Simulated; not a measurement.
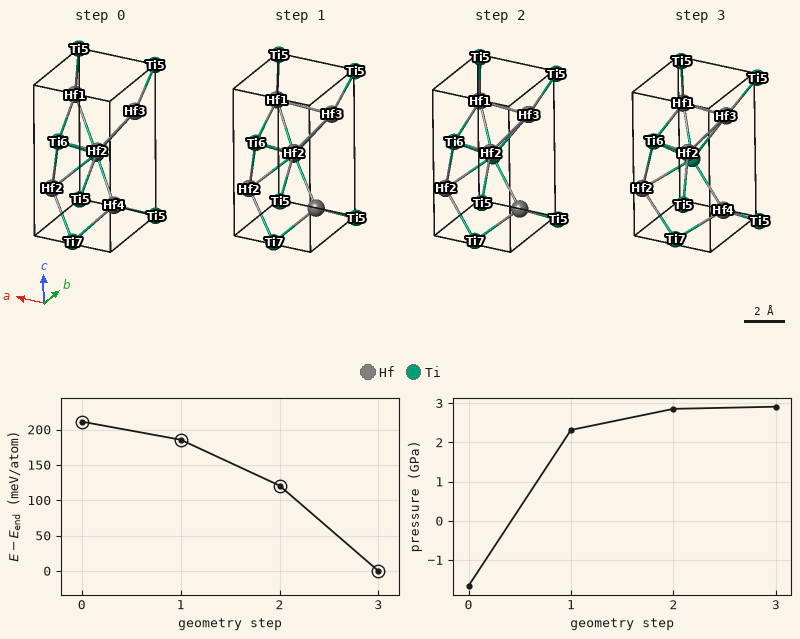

Frames of a relaxation of crystalline HfTi (a generated structure, set up in P1) (coarse preliminary run), marked on the history of the run. Style: ball-and-stick. Shown: the cell of the calculation, from a free direction.

These are results of an electronic-structure code, DFT PBE, scalar-relativistic, plane waves, PAW, not measurements.

Input
```yaml
crystal:
  lattice:
    - [-0.005200014, -0.0131718377, -4.3229008025]
    - [2.4630027997, -4.3157106156, -0.0097647375]
    - [-7.193260236, -4.202695361, -0.0212955584]
  atoms:
    - { symbol: Hf, position: [0.7550701013, 0.5010139684, 0.8413082265] }
    - { symbol: Hf, position: [0.7643927753, 1.0004259759, 0.3412145197] }
    - { symbol: Hf, position: [0.2603779515, 0.9861697771, 0.6643750599] }
    - { symbol: Hf, position: [0.2544763529, 0.5073521872, 0.1596000878] }
    - { symbol: Ti, position: [-0.0058669083, -0.0145971159, 1.001032071] }
    - { symbol: Ti, position: [-0.0093068196, 0.5147813305, 0.4999217832] }
    - { symbol: Ti, position: [0.5057695648, 0.010691647, 1.0119630121] }
    - { symbol: Ti, position: [0.4750869821, 0.4941622297, 0.4805852399] }
basis:
  ecutwfc: 420
kpoints:
  mp_grid: { grid: [6, 4, 4] }
hamiltonian:
  xc: pbe
scf:
  occupations: { method: gaussian, width: 0.2 }
  lower_state_search: "off"
output:
  forces: true
  stress: true
  eigenvalues: true
relax:
  adjacent_minimum: "off"
  f_tol: 0.025
  max_steps: 60
  cell: { stress_tol: 0.25 }
```

Run as
```bash
dft run input.yaml --threads 1 --pin off --max-ram 2560MiB --backend cpu --events-out ev --progress --plain --runs-dir out
```

Q: Describe the path.

A: The run was cut off at its time limit before the relaxation converged, so the last structure is only a point on the way. After 3 geometry steps the energy has fallen by 211 meV per atom. Largest force component: 0.52 eV/Å at the start, 1.8 eV/Å at the end. The pressure goes from −1.66 to 2.91 GPa. Hf4 moves most relative to the cell: 0.55 Å roughly along −a. Largest moves by element: Hf 0.55 Å, Ti 0.33 Å. Cell: a 4.323 → 4.310 Å (−0.3 %), b 4.969 → 4.911 Å (−1.2 %), c 8.331 → 7.945 Å (−4.6 %), α 89.4° → 90.2°, β 89.7° → 89.1°, γ 89.8° → 90.7°. Volume −6.0 %. Some distances before and after: Hf1–Hf3 3.667 → 3.102 Å, Hf2–Hf4 3.575 → 3.033 Å, Hf1–Hf3 (another image) 3.532 → 3.042 Å, Hf2–Hf4 (another image) 3.613 → 3.133 Å. The space group stays P1 (No. 1). The run took 8.3 min on 1 thread of Arm Neoverse V2, on a shared host, peak memory 0.83 GiB. From step 0 to 1: Hf4 moves most (0.17 Å), volume −4.7 %, energy −25.6 meV per atom. From step 1 to 2: Hf4 moves most (0.19 Å), volume −0.4 %, energy −64.8 meV per atom. From step 2 to 3: Hf atoms move most (0.19 Å), volume −0.9 %, energy −121 meV per atom.
